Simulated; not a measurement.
# Layer-resolved density of states of three layers of honeycomb SnTe

The density of states of three layers of honeycomb SnTe, projected onto the atoms of each layer (PBE, 12 × 12 k-points in the plane). Symbols along the top name the layers, the dashed line is the Fermi level. The brightest or darkest 1 % of values share one colour.

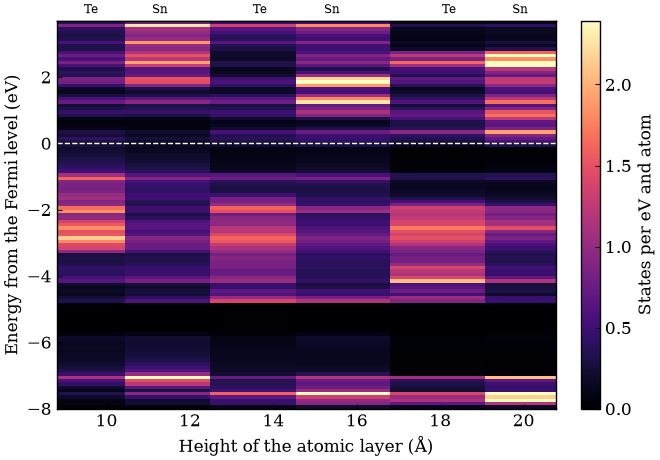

Within 1 eV of the Fermi level the Sn layer at 19.9 Å has the most states, 0.59 per eV and atom, and the Sn layer at 11.3 Å the fewest, 0.23. Only some of the empty bands were computed, so the map stops below the last of them and may lack states near its top. Spin–orbit coupling is left out. Whether such a sheet can be made isn't tested here.

The run (SCF, bands and DOS, PBE, SnTe, 6 atoms, k-mesh 12×12×1, cutoff 420 eV) took 72 s on 4 threads of Arm Neoverse V2, shared host.
